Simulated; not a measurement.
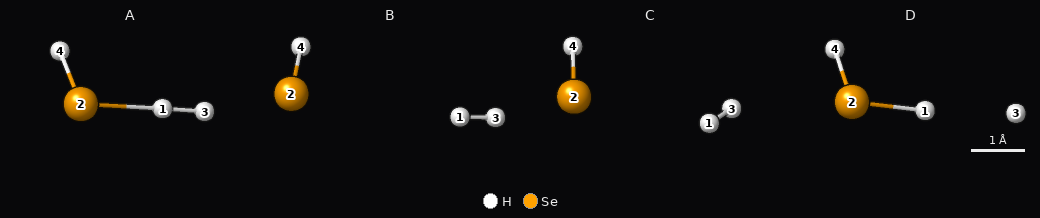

4 geometries from one relaxation of H₃Se (multiplicity 2), in shuffled order. A ball-and-stick model, seen from a free direction.

The run was meant to prepare an end point of a later path (reaction) calculation, from a guessed geometry; whether the relaxed structure still is that end point isn't judged here.

All numbers below come from an electronic-structure code, UKS B3LYP/def2-SVP. (collinear spin; force threshold 0.03 eV/Å; at most 50 steps)

**Order the frames from highest to lowest energy.**

D, A, C, B. They are steps 0, 9, 13, 28, at +24.2 kcal/mol, +12.0 kcal/mol, +1.02 kcal/mol relative to the last. The largest move after the best rigid fit is that of H1, 1.12 Å. By element the largest moves are H 1.12 Å, Se 0.82 Å. Among the contacts that change: H1–Se2 1.501 → 3.432 Å, H1–H3 1.919 → 0.762 Å. New bonds form: H1–H3 (1.92 → 0.76 Å). Bonds break: H1–Se2 (1.50 → 3.43 Å). Over 25 accepted moves (28 points after the start) the energy falls by 24.2 kcal/mol. The largest force component goes from 0.25 to 0.018 eV/Å. The line search rejected the trial steps at points 8, 18, 21 of the run, counted from 0. The forces were under the threshold at step 2 (counted from 0), but the run went on from there.

The B3LYP/def2-SVP relaxation behind this (4 atoms in its input) took 63 s on one thread of Arm Neoverse V2, with a peak memory of 0.12 GiB. Launch command: `dft run input.yaml --threads 1 --pin off --max-ram 2048MiB --backend cpu --events-out ev --progress --plain --runs-dir out`. The host was shared, and the program was a development build.
